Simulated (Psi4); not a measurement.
Molecule: BNH₂F, SMILES N[B]F, doublet.

```xyz
5

N     -0.3264     0.2737    -0.3875
B      0.1905    -0.9147     0.1350
F      1.1227    -0.9241     1.1247
H     -1.0234     0.2917    -1.1264
H     -0.0318     1.1960    -0.0523
```

Unscaled harmonic wavenumbers and double-harmonic intensities, BLYP/aug-cc-pVDZ (dispersion D3(BJ)) with Psi4 1.11, at a geometry relaxed at this level, isolated molecule. Lorentzian lines of 8 cm⁻¹ full width. Close modes add up in the curve.

**Which lines are the most intense, and is the structure a minimum?**

The most intense lines lie at 1338.3 cm⁻¹ (196.1 km/mol), 447.6 cm⁻¹ (163.3 km/mol) and 1554.9 cm⁻¹ (121.4 km/mol). It has no imaginary mode, so it is a minimum.

```
  cm⁻¹  km/mol
 396.3     3.3
 447.6   163.3
 552.3     0.2
 851.8    14.0
1084.0    64.2
1338.3   196.1
1554.9   121.4
3405.3     0.5
3583.5    53.2
```

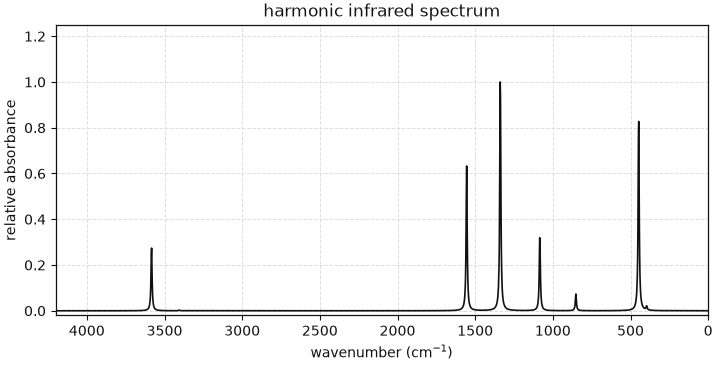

Caveats: double-zeta basis.

The Psi4 run behind this (5 atoms in its input) took 4.3 min on one thread of Intel Xeon Platinum 8259CL (Skylake/Cascade Lake). Command: `psi4 input.inp input.out -n 1`. The host was shared, so the time is rough.
